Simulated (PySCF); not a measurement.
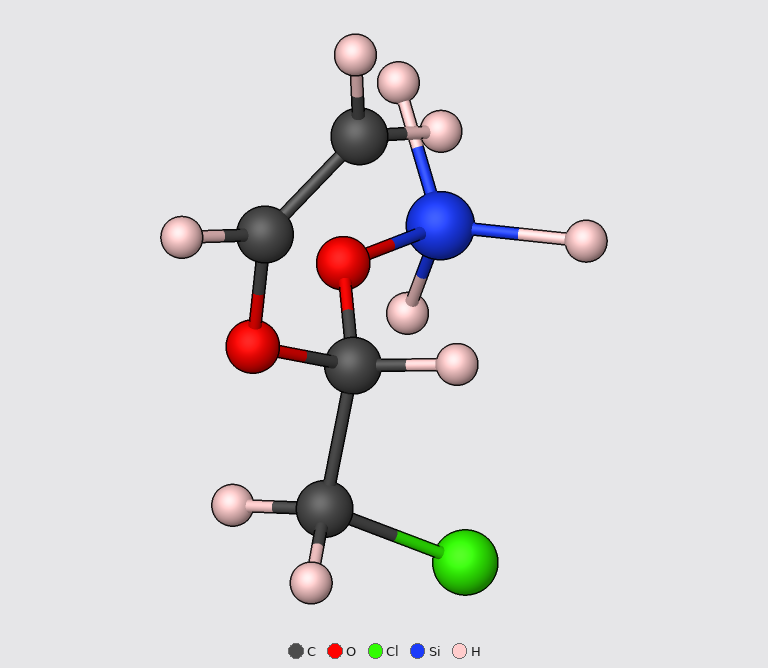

The picture comes from a calculation with PySCF.

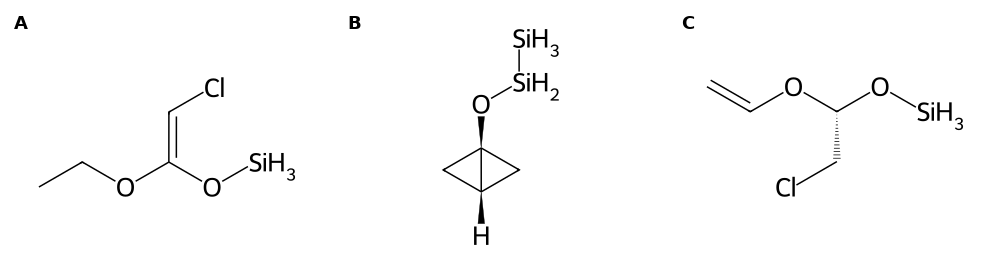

**The first picture shows one of the molecules drawn in the second. Which?**

C, `C=CO[C@@H](CCl)O[SiH3]`.

Cost: 3 timed runs behind this (inputs of 17 atoms) needed 48 to 74 s of wall time each, on one thread of Arm Neoverse V2. The hosts were shared with other jobs, which can slow a run.
